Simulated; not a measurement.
# Relaxation around Sn on the Na site in NaCl

Sn on the Na site in NaCl, a crystal with space group Fm3̄m: charge state +2, in a supercell of 64 atoms whose total spin moment was set to 1 μB. The atoms were relaxed with PBE.

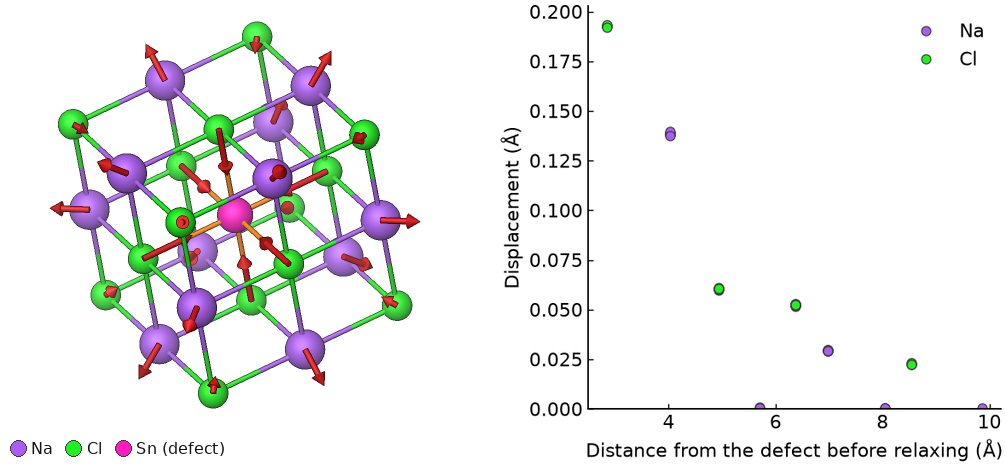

Left: the surroundings of the defect before relaxing, with arrows 8 times as long as the displacements. Right: how far each other atom moves.

The nearest neighbours of the Sn atom are six Cl. Their distance from it shrinks from 2.85 to 2.65 Å on average. The largest displacement of another atom is 0.19 Å; beyond 5.7 Å, half the shortest distance between a defect and its periodic image, no atom moves by more than 0.06 Å.

Cost of the run (relaxation of atoms, PBE, spin-polarised, Na31SnCl32, 64 atoms, charge +2, k-mesh 1×1×1, cutoff 420 eV): 2.2 min of wall time on 4 threads of Arm Neoverse V1, shared host.
